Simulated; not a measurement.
**Ti2COS MXene bilayer (like faces together) in a perpendicular field**

What dipole does a perpendicular field induce in the Ti2COS MXene bilayer (like faces together)? A positive field points along +c.

Program: an electronic-structure code. Level of theory: plane-wave DFT, PBEsol-D3(BJ), built-in PAW, in the first sound run; inputs show where later runs differ. Results are calculated unless marked as measured.

### Step 1. Starting point

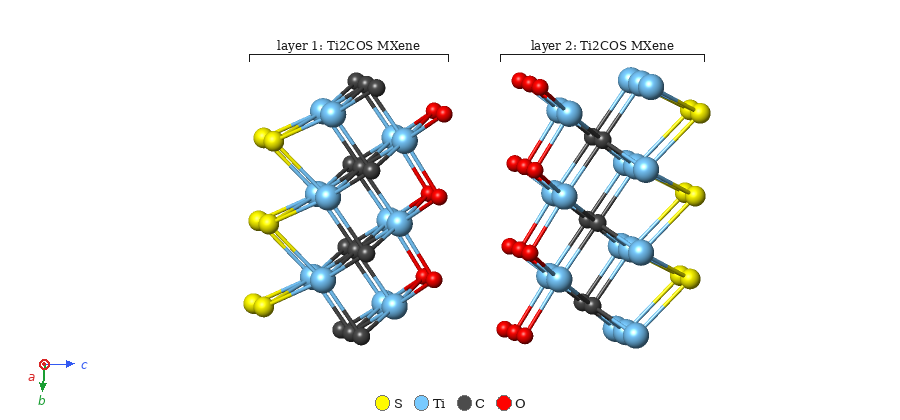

Start, viewed from the side, with the c axis across the page; sulfur yellow, titanium blue, carbon dark grey, oxygen red. 2×3×1 cells are drawn. Bonds to atoms that aren't drawn are left out. Some periodic images of atoms are drawn too.

The cell holds 10 atoms: 2 S, 4 Ti, 2 C and 2 O. Cell: a = 3.100 Å, b = 3.100 Å, c = 57.952 Å, α = 90.0°, β = 90.0°, γ = 120.0°. Regions: layer 1: Ti2COS MXene, 5 atoms (1 S, 2 Ti, 1 C and 1 O); layer 2: Ti2COS MXene, 5 atoms (1 S, 2 Ti, 1 C and 1 O). Vacuum lies along c.

### Step 2. Relaxing the slab

The starting cell is a guess, so the in-plane lattice and the atoms are relaxed first, with the slab cut off from its images along the normal.

input.yaml reads:

```yaml
crystal:
  lattice:
    - [3.10024, 0.0, 0.0]
    - [-1.55012, 2.6848865978, 0.0]
    - [0.0, 0.0, 57.9515522398]
  atoms:
    - { symbol: S, position: [0.3333333333, 0.6666666667, 0.3839413983] }
    - { symbol: Ti, position: [0.6666666667, 0.3333333333, 0.4138107259], spin: 1.0 }
    - { symbol: C, position: [0.0, 0.0, 0.4349192564] }
    - { symbol: Ti, position: [0.3333333333, 0.6666666667, 0.4560277869], spin: 1.0 }
    - { symbol: O, position: [0.6666666667, 0.3333333333, 0.4749790999] }
    - { symbol: S, position: [0.6666666667, 0.3333333333, 0.6160586017] }
    - { symbol: Ti, position: [0.0, 0.0, 0.5861892741], spin: 1.0 }
    - { symbol: C, position: [0.3333333333, 0.6666666667, 0.5650807436] }
    - { symbol: Ti, position: [0.6666666667, 0.3333333333, 0.5439722131], spin: 1.0 }
    - { symbol: O, position: [0.0, 0.0, 0.5250209001] }
  periodic: [true, true, false]
magnetization:
  spin_polarized: true
kpoints:
  mp_grid: { grid: [12, 12, 1] }
hamiltonian:
  xc: pbesol
  dispersion: d3bj
scf:
  occupations: { method: fermi_dirac, width: 0.05 }
  convergence: { dr2_threshold: 1.0e-09 }
relax:
  f_tol: 0.004
  max_steps: 90
  cell: {}
output:
  write_potential: true
  write_density: true
  volumetric_format: npy
```

Started as:

```console
> dft run input.yaml --threads 4 --pin off --max-ram 6144MiB --backend cpu --events-out ev --progress --plain --runs-dir out
```

Numbers of over 12 decimals in the logs are rounded to 6 here.

The log of the run:

```text
Warning: relax.cell: scf.convergence.dr2_threshold = 1e-9 eV is looser than the 1.81826346681e-10 eV advised for a relaxation that steers and ends on the stress (1e-10 eV for each atom of the cell: 10, times the square of relax.cell.stress_2d_tol = 0.05 N/m over 23.5 Å (the atoms' height at the walk's start and 5 Å past either face), 2.132e-2 GPa, over a crystal's default 0.05). What an SCF threshold leaves in a stress goes as its square root, and in the free energy as the threshold itself, and one threshold admits the most on a small cell: [figures from the program's tests cut] Set scf.convergence.dr2_threshold to 1.81826346681e-10 eV or tighter. [rest of the remark cut]
Engine: dft, x86_64-unknown-linux-gnu
Pseudopotentials: kind: paw
Pseudopotential: S, paw, valence charge 6, recommended cutoff 420 eV (normal), S.paw
Pseudopotential: Ti, paw, valence charge 12, recommended cutoff 420 eV (normal), Ti.paw
Pseudopotential: C, paw, valence charge 4, recommended cutoff 420 eV (normal), C.paw
Pseudopotential: O, paw, valence charge 6, recommended cutoff 420 eV (normal), O.paw
Functional definition: PBEsol
  exchange = pbesol_x
  correlation = pbesol_c
Crystal: 10 atoms, lattice volume = 482.377 Å³
Basis set: ecut = 420 eV, 9373 PW (Γ), exchange–correlation on 48×48×800 points (8 copies of the dense FFT grid, shifted against one another)
Bands: 52, of which v1, the nominal top of the filled ones, is band 40 counted from 1 (39 counted from 0)
Symmetry: 6 space group operations
Space group: P3m1 (ITA 156), of the structure as read, at distance tolerance 7.8e-5 Å
Magnetic group: BNS 156.49 (UNI 1279), of the structure as read, at distance tolerance 7.8e-5 Å
k-points: 19 of 144 (time reversal used)
Non-local potential: S, projectors of the file, l = 0: 2, l = 1: 2, l = 2: 2
Non-local potential: Ti, projectors of the file, l = 0: 3, l = 1: 2, l = 2: 3, l = 3: 1
Non-local potential: C, projectors of the file, l = 0: 2, l = 1: 2, l = 2: 1
Non-local potential: O, projectors of the file, l = 0: 2, l = 1: 2, l = 2: 1
PAW form: soft (Blöchl's): semilocal exchange-correlation on the pseudo side does not see the compensation charge
PAW frozen core: S, regenerated for the run's functional, and the local potential with it (the file was generated under x = pbe(κ = 0.804, μ = 0.219515), c = pbe(β = 0.066725))
PAW frozen core: Ti, regenerated for the run's functional, and the local potential with it (the file was generated under x = pbe(κ = 0.804, μ = 0.219515), c = pbe(β = 0.066725))
PAW frozen core: C, regenerated for the run's functional, and the local potential with it (the file was generated under x = pbe(κ = 0.804, μ = 0.219515), c = pbe(β = 0.066725))
PAW frozen core: O, regenerated for the run's functional, and the local potential with it (the file was generated under x = pbe(κ = 0.804, μ = 0.219515), c = pbe(β = 0.066725))
PAW one-centre angular grid: S, 110 points (default); XC on 64 Gauss nodes
PAW one-centre angular grid: Ti, 590 points (default); XC on 64 Gauss nodes
PAW one-centre angular grid: C, 110 points (default); XC on 64 Gauss nodes
PAW one-centre angular grid: O, 110 points (default); XC on 64 Gauss nodes
Initial density: superposition of atomic densities (neutral atoms: chi_scale 0, normalization atom)
Starting moments: Σ|m| = 4 μB on 4 of 10 sites
Initial wavefunctions: pseudopotential atomic-orbital guess
Functional: x = pbesol(κ = 0.804, μ = 0.123457), c = pbesol(β = 0.046)
SCF iter   1: F=—  HF=-13302.976190 eV  |F-HF|=—  |Δ(HF+E_count)|=         —  Δρ=4.67e-2 (↑4.67e-2 ↓3.51e-2)  dr2=6.42e1  dr2_m=9.84e-1  M=1.444 μB ∫|m|=1.787 μB  β_m=0.30  ethr=3.10e-3  ⟨swp⟩=10.9  Hψ=11736  notcnv=0
Mixer restart at iter 1: flushing history
preconditioner: auto → LDOS  [metal: Δε(μ)=0.031 eV  Ē_g=9.003 eV  σ=0.050 eV  W_gap=0.16  n_scr=36 (ndim 8)  ℏωp=11.7 eV  f_vac=0.703  D(μ)=5.13/eV (n_scr^D=24)]
spin=Collinear: LDOS preconditioning applied to the charge; magnetization (m = ρ↑ − ρ↓) channel mixes plain (no charge-response kernel on spin).
SCF iter   2: F=—  HF=-13294.513034 eV  |F-HF|=—  |Δ(HF+E_count)|=    8.46e0  Δρ=2.46e-2 (↑2.46e-2 ↓1.62e-2)  dr2=1.59e1  dr2_m=5.44e-1  M=1.070 μB ∫|m|=1.532 μB  β_m=0.43  ethr=3.10e-3  ⟨swp⟩=4.9  Hψ=5637  notcnv=0  defer=186
SCF iter   3: F=—  HF=-13292.381899 eV  |F-HF|=—  |Δ(HF+E_count)|=    2.13e0  Δρ=8.34e-3 (↑7.39e-3 ↓8.34e-3)  dr2=2.39e-1  dr2_m=1.54e-1  M=0.477 μB ∫|m|=1.016 μB  β_m=0.61  ethr=3.10e-3  ⟨swp⟩=4.1  Hψ=4962  notcnv=0  defer=182
SCF iter   4: F=—  HF=-13292.811705 eV  |F-HF|=—  |Δ(HF+E_count)|=         —  Δρ=6.11e-3 (↑6.11e-3 ↓3.26e-3)  dr2=1.08e-1  dr2_m=8.50e-2  M=0.064 μB ∫|m|=0.363 μB  β_m=0.61  ethr=2.98e-4  ⟨swp⟩=4.2  Hψ=4610  notcnv=0  defer=176
SCF iter   5: F=—  HF=-13292.780134 eV  |F-HF|=—  |Δ(HF+E_count)|=   3.16e-2  Δρ=1.83e-3 (↑1.83e-3 ↓1.75e-3)  dr2=3.17e-3  dr2_m=1.33e-2  M=0.021 μB ∫|m|=0.215 μB  β_m=0.79  ethr=1.36e-4  ⟨swp⟩=3.0  Hψ=3949  notcnv=0  defer=176
SCF iter   6: F=—  HF=-13292.782625 eV  |F-HF|=—  |Δ(HF+E_count)|=   2.49e-3  Δρ=9.41e-4 (↑9.41e-4 ↓3.41e-4)  dr2=1.25e-2  dr2_m=9.14e-4  M=0.001 μB ∫|m|=0.078 μB  β_m=0.68  ethr=3.96e-6  ⟨swp⟩=4.2  Hψ=5128  notcnv=0  defer=176
SCF iter   7: F=—  HF=-13292.781870 eV  |F-HF|=—  |Δ(HF+E_count)|=   7.55e-4  Δρ=2.96e-4 (↑2.66e-4 ↓2.96e-4)  dr2=5.11e-4  dr2_m=3.16e-4  M=-0.002 μB ∫|m|=0.050 μB  β_m=0.79  ethr=3.96e-6  ⟨swp⟩=3.3  Hψ=3707  notcnv=0  defer=176
SCF iter   8: F=—  HF=-13292.782120 eV  |F-HF|=—  |Δ(HF+E_count)|=   2.50e-4  Δρ=9.90e-5 (↑4.94e-5 ↓9.90e-5)  dr2=6.66e-5  dr2_m=1.53e-5  M=-0.001 μB ∫|m|=0.010 μB  β_m=0.79  ethr=6.39e-7  ⟨swp⟩=3.1  Hψ=3804  notcnv=0  defer=176
SCF iter   9: F=—  HF=-13292.782138 eV  |F-HF|=—  |Δ(HF+E_count)|=   1.79e-5  Δρ=2.08e-5 (↑1.37e-5 ↓2.08e-5)  dr2=3.46e-6  dr2_m=7.59e-7  M=-0.001 μB ∫|m|=0.001 μB  β_m=0.79  ethr=8.32e-8  ⟨swp⟩=2.9  Hψ=3783  notcnv=0  defer=176
SCF iter  10: F=—  HF=-13292.782138 eV  |F-HF|=—  |Δ(HF+E_count)|=   6.30e-7  Δρ=9.92e-6 (↑9.92e-6 ↓5.99e-6)  dr2=1.43e-6  dr2_m=8.20e-8  M=-0.000 μB ∫|m|=0.000 μB  β_m=0.72  ethr=4.32e-9  ⟨swp⟩=3.4  Hψ=4413  notcnv=0  defer=176
SCF iter  11: F=—  HF=-13292.782138 eV  |F-HF|=—  |Δ(HF+E_count)|=   1.16e-7  Δρ=3.80e-6 (↑2.70e-6 ↓3.80e-6)  dr2=2.77e-7  dr2_m=2.27e-8  M=-0.000 μB ∫|m|=0.000 μB  β_m=0.65  ethr=1.79e-9  ⟨swp⟩=2.8  Hψ=3308  notcnv=0  defer=176
[...]
iter 1 solved again at ethr=2.12e-7 eV; its pass at ethr=3.10e-3 eV (dr2=1.69e-4 eV) is discarded
SCF iter   1: F=—  HF=-13294.126397 eV  |F-HF|=—  |Δ(HF+E_count)|=         —  Δρ=1.07e-6 (↑1.07e-6 ↓1.07e-6)  dr2=1.55e-8  dr2_m=5.66e-12  M=0.000 μB ∫|m|=0.000 μB  β_m=0.65  ethr=2.12e-7  ⟨swp⟩=6.8  Hψ=21474  notcnv=0
eigensolver tolerance schedule: the retry pair's looser diagonalisation over-reported the residual by 10894.61 of it (diagonalisation noise at 2.90 of the residual, at the tolerance the schedule requests for it); recorded, not acted on — ethr = c·dr2/N_el stays at c = 1.0e-1
spin=Collinear: LDOS preconditioning applied to the charge; magnetization (m = ρ↑ − ρ↓) channel mixes plain (no charge-response kernel on spin).
SCF iter   2: F=—  HF=-13294.126343 eV  |F-HF|=—  |Δ(HF+E_count)|=   5.38e-5  Δρ=8.23e-7 (↑8.23e-7 ↓8.20e-7)  dr2=3.25e-8  dr2_m=1.31e-12  M=0.000 μB ∫|m|=0.000 μB  β_m=0.30  ethr=1.94e-11  ⟨swp⟩=6.3  Hψ=8004  notcnv=0
SCF iter   3: F=—  HF=-13294.126343 eV  |F-HF|=—  |Δ(HF+E_count)|=  1.40e-10  Δρ=6.24e-7 (↑6.24e-7 ↓6.19e-7)  dr2=5.81e-9  dr2_m=1.92e-12  M=0.000 μB ∫|m|=0.000 μB  β_m=0.65  ethr=1.94e-11  ⟨swp⟩=2.6  Hψ=2804  notcnv=0
SCF iter   4: F=—  HF=-13294.126343 eV  |F-HF|=—  |Δ(HF+E_count)|=   6.43e-9  Δρ=3.99e-7 (↑3.93e-7 ↓3.99e-7)  dr2=3.20e-9  dr2_m=3.59e-13  M=0.000 μB ∫|m|=0.000 μB  β_m=0.57  ethr=7.26e-12  ⟨swp⟩=3.3  Hψ=4320  notcnv=0
SCF iter   5: F=—  HF=-13294.126343 eV  |F-HF|=—  |Δ(HF+E_count)|=   6.75e-9  Δρ=2.36e-7 (↑2.33e-7 ↓2.36e-7)  dr2=1.58e-9  dr2_m=1.03e-13  M=0.000 μB ∫|m|=0.000 μB  β_m=0.78  ethr=3.99e-12  ⟨swp⟩=2.1  Hψ=2681  notcnv=0
SCF iter   6: F=-13294.126343 eV  HF=-13294.126343 eV  |F-HF|=8.69e-10  |Δ(HF+E_count)|=   1.05e-9  Δρ=1.17e-7 (↑1.16e-7 ↓1.17e-7)  dr2=4.35e-10  dr2_m=1.43e-14  M=0.000 μB ∫|m|=0.000 μB  ethr=1.25e-12  ⟨swp⟩=14.5  Hψ=14000  notcnv=0
the starting moments were not kept: the SCF closed with an absolute magnetisation of 1.6e-7 μB, where they sum to 4 μB in size (4 sites). That is at most 0.1 of that sum. Measured as dr2_m measures the in/out step, that magnetisation stands 3.7e-15 eV from none, at or under the dr2_threshold of 1.0e-9 eV: it is no larger than a step whose dr2_m would equal this threshold.
SCF 12 converged in 6 iterations: F = -13294.126343 eV  dr2 = 4.35e-10
relax step  12: F+E_penalty+E_count = -13294.12634290 eV  Δ(F+E_penalty+E_count) = +1.626e-4 eV  max|allowed force component| = 2.375e-3 eV/Å  Δτ_max = 0.0000 Å  P = -0.007 N/m  Ω = 466.158 Å³  fix = [c, alpha, beta]  reactions: c -0.000 N/m  stress off target by 6.91e-3 N/m on what of the cell is left free  SCF on the basis re-selected at this cell (its energy is not comparable with the rows above)  (6 SCF iters)
basis re-selected at this cell: Δ(F+E_penalty+E_count) = +1.626e-4 eV, ΔP = -0.002 N/m vs the last step (what re-selecting the basis moved, of the pressure what is left beyond the Pulay correction that the steps carried, after the strain that the cell walked since its last selection, with what the two solves' SCF thresholds leave and, on support functions, any second-order correction that the steps lacked; it is no m [...]
WARN: The output density's exchange-correlation potential varies sharply where the density is thin. Do not read a vacuum level from v_tot or v_xc, or from such a field of the output density. On a cell that repeats whose density bears no net charge and no dipole along the vacuum's axis use v_es (v_loc + v_h of the components); under efield.dipole_correction with no amplitude use v_es + v_field, which holds any externa [...]
SCF converged after 6 iterations
Magnetization: 0.0000 μB (40.0000 up, 40.0000 down)
Absolute magnetization: 0.0000 μB (∫|ρ↑−ρ↓|, with the PAW one-centre terms)
Spin contamination: 0.0000 ħ² per cell (⟨S²⟩ above its minimum at these occupations)
Per-site moments (μB) at R_I (Å): [(1.2302002879979618e-8, 0.980462), (-1.5829984894447468e-8, 0.873469), (1.207568150074932e-8, 0.873469), (-1.0108551963975966e-8, 0.811484), (1.533336963681219e-8, 0.811484), (-1.984163689628486e-9, 0.980589), (2.6416110368500574e-9, 0.872425), (6.519791534385248e-9, 0.872425), (-1.4401707809355638e-8, 0.806847), (3.0773150656721666e-8, 0.806847)]
Free energy (F): -13294.126343 eV
Harris-Foulkes:  -13294.126343 eV  (|F-HF|=8.69e-10)
Internal energy: -13294.108020 eV  (E = F + TS)
E sigma→0 (E₀):  -13294.117182 eV
Entropy (-TS):   -0.018323 eV (-1.832 meV/atom)
Fermi energy:    -5.976042 eV
--- Per-component energies (eV) ---
  E_band       = -2020.853842
  E_kinetic    = 1839.876490
  E_local      = -733268.448089  (includes V_loc(G=0)·N_el)
  E_nonlocal   = 233.230905
  E_hartree    = 365459.920260
  E_xc         = -828.551308
  E_vxc        = -977.553594  (∫ρ·V_xc dr)
  E_paw        = -5747.723084  (= ΣΔE_a)
  E_vpaw       = -767.810785  (= ΣTr[D̂ρ^β])
  E_aug_tail   = 0.005443  (compensation charges beyond the density's cutoff)
  E_ewald      = 359019.678814
  E_disp       = -2.891662  (pairwise vdW)
  E_core_change = 0.794213  (= ΣΔE_core)
  E_smearing   = -0.018323  (= −TS)
  E_closure    = 0.000000  (closes the sum)
  Σ components = -13294.126343   (vs F -13294.126343, Δ=0.00e0)
--- Forces (eV/Å), atoms counted from 1 ---
  atom   1  S     -0.00000000     0.00000000    -0.00000036
  atom   2  Ti     0.00000000    -0.00000000    -0.00033229
  atom   3  C      0.00000000     0.00000000    -0.00049445
  atom   4  Ti     0.00000000    -0.00000000     0.00237524
  atom   5  O      0.00000000    -0.00000000    -0.00134646
  atom   6  S     -0.00000000     0.00000000     0.00038804
  atom   7  Ti    -0.00000000    -0.00000000     0.00111740
  atom   8  C     -0.00000000     0.00000000    -0.00059961
  atom   9  Ti    -0.00000000    -0.00000000    -0.00223512
  atom  10  O      0.00000000    -0.00000000     0.00112990
  max |Σ_I F_I| component: 2.29e-6 eV/Å
--- 2D stress c σ (N/m, compression-positive) ---
       -0.006907      -0.000000      -0.000000
       -0.000000      -0.006907      -0.000000
       -0.000000      -0.000000      -0.000000
  P = ½ c Tr σ = -0.0069 N/m
--- Band table (eV; the first three rows and the last of 38) ---
  k-point 0 ↑: bands = [... 36 lower, -5.3338, -5.3338, -5.3048, -5.3048, -4.9209, -4.9209, -4.8844, -4.8844, ... 8 higher]
  k-point 1 ↑: bands = [... 36 lower, -6.0293, -6.0014, -5.7428, -5.7169, -5.1658, -5.1370, -4.6632, -4.6309, ... 8 higher]
  k-point 2 ↑: bands = [... 36 lower, -6.8299, -6.7840, -6.1753, -6.1609, -5.4973, -5.4705, -4.5768, -4.5392, ... 8 higher]
  k-point 18 ↓: bands = [... 36 lower, -8.6593, -8.6203, -8.3233, -8.3131, -4.6911, -4.6295, -4.4437, -4.4259, ... 8 higher]
  the weakly bound empty levels are not read free of the cell's end (no_gap_told)
--- Relaxed structure (10 steps of the walk, 9 accepted, 2 SCFs on fresh bases) ---
  F+E_penalty+E_count = -13294.12634290 eV   max|allowed force component| = 2.375e-3 eV/Å   (the final SCF, on the basis selected at the relaxed cell)
  cell:  # Å, volume = 466.1576 Å³
    - [3.047674, 0, 0]
    - [-1.523837, 2.639363, 0]
    - [0, 0, 57.9515522398]
  atoms:
    - { symbol: S, position: [0.333333, 0.666667, 0.394904] }
    - { symbol: Ti, position: [0.666667, 0.333333, 0.422478] }
    - { symbol: C, position: [-6.852252634238835e-18, -2.22044604925839e-17, 0.442806] }
    - { symbol: Ti, position: [0.333333, 0.666667, 0.465292] }
    - { symbol: O, position: [0.666667, 0.333333, 0.480472] }
    - { symbol: S, position: [0.666667, 0.333333, 0.605038] }
    - { symbol: Ti, position: [-2.984624445008488e-17, -2.220446049258391e-17, 0.577456] }
    - { symbol: C, position: [0.333333, 0.666667, 0.557207] }
    - { symbol: Ti, position: [0.666667, 0.333333, 0.534544] }
    - { symbol: O, position: [-2.4983329488451793e-17, -2.2204460492583913e-17, 0.519803] }
```

Wall time 3.8 min (4 threads of AMD EPYC 9R14 (Zen 4), shared host); peak memory 1.5 GiB; 15 min of CPU time.

The steps of the relaxation:

```
step  energy less that of the first step (eV)  largest force component (eV/Å)  volume (Å³)
   1                                   0.0000                          3.4233       482.38
   2                                  -1.1846                          0.8713       468.04
   3                                  -1.2916                          0.2176       462.73
   4                                  -1.3429                          0.1077       465.07
   5                                  -1.3178                          0.4388       464.92
   6                                  -1.3468                          0.0748       465.96
   7                                  -1.3501                          0.0285       466.56
   8                                  -1.3502                          0.0036       466.47
  9*                                  -1.3442                          0.0032       466.47
  10                                  -1.3444                          0.0061       466.14
  11                                  -1.3444                          0.0024       466.16
 12*                                  -1.3442                          0.0024       466.16
```

Relaxation steps marked * repeat the geometry before them on a plane-wave basis chosen anew for their cell, so energy and pressure can jump there. Relaxation step 5 was tried and not accepted.

The run keeps the 6 symmetry operations that it works with, so distortions that break them were not tested.

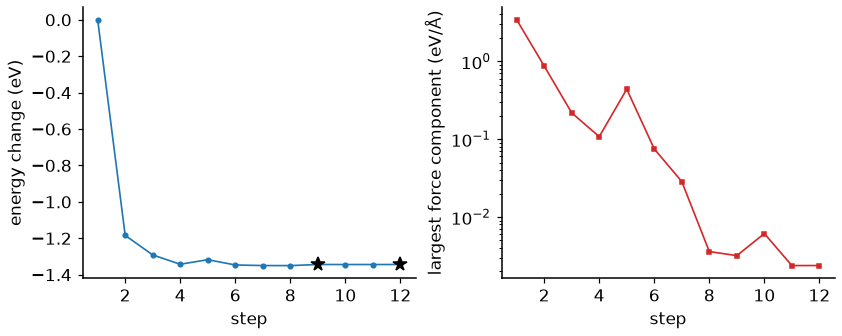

Energy and largest force along the relaxation. Stars mark steps on a basis chosen anew.

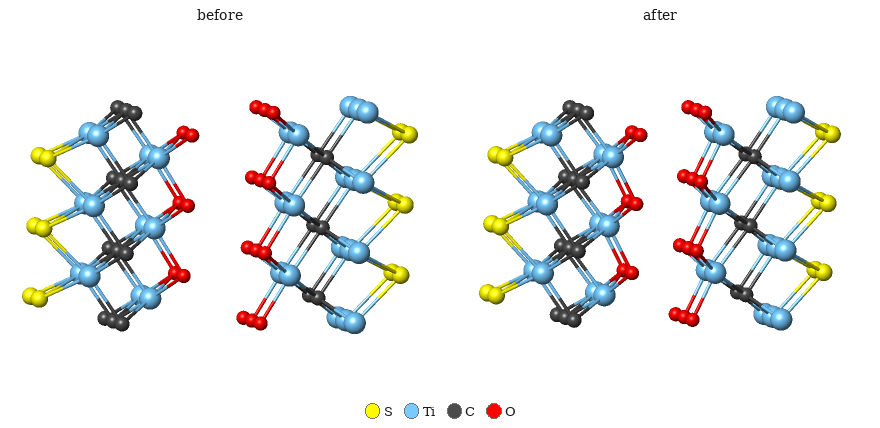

Before and after, at one scale. Bonds to atoms that aren't drawn are left out.

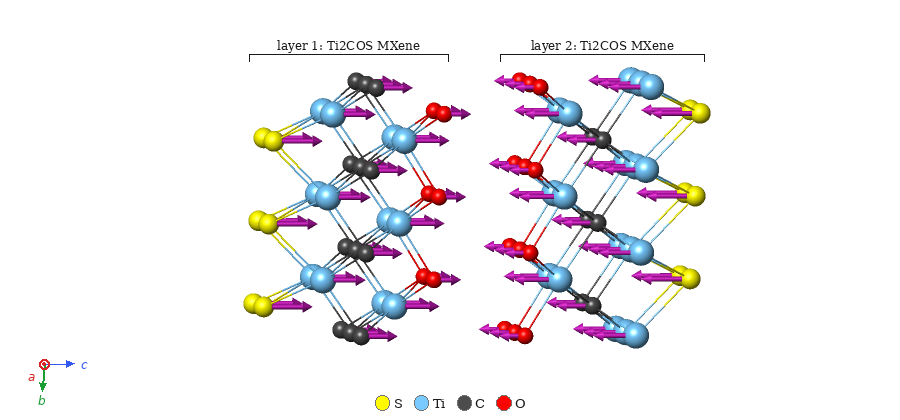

Displacements in the relaxation, exaggerated, measured against the changing cell; the longest in the cell stands for 0.64 Å. Bonds to atoms that aren't drawn are left out. 2×3×1 cells are drawn. Some periodic images of atoms are drawn too.

```
cell as run  before  after  change
      a (Å)   3.100  3.048  -1.7 %
      b (Å)   3.100  3.048  -1.7 %
```

The atoms that moved most (Å, along periodic axes as changes of fractional coordinates times the final cell, across vacuum about the mean position):

```
atom     dx     dy      dz  length
  S6  0.000  0.000  -0.639   0.639
  S1  0.000  0.000   0.635   0.635
 Ti9  0.000  0.000  -0.546   0.546
 Ti4  0.000  0.000   0.537   0.537
 Ti7  0.000  0.000  -0.506   0.506
 Ti2  0.000  0.000   0.502   0.502
  C3  0.000  0.000   0.457   0.457
  C8  0.000  0.000  -0.456   0.456
```

Numbers from this step:

```
energy at zero smearing : -13294.1172 eV
```

The lattice constant a goes from 3.100 to 3.048 Å.

(Part 1 of 3 ends here.)

[Logs are printed without paths, hosts, clocks, repeated set-up lines and the standing remarks that a program may print on its own settings, such as how far it seeks lower states.]

[Hosts, paths, dates, database ids (printed as entryN), source tags and the programs' standing remarks are cut or masked in the printed files.]

[Maps of the electrostatic potential energy from the program leave out the sawtooth potential of an applied field or a dipole correction, so their vacuum need not be flat; planar profiles and work functions include it.]
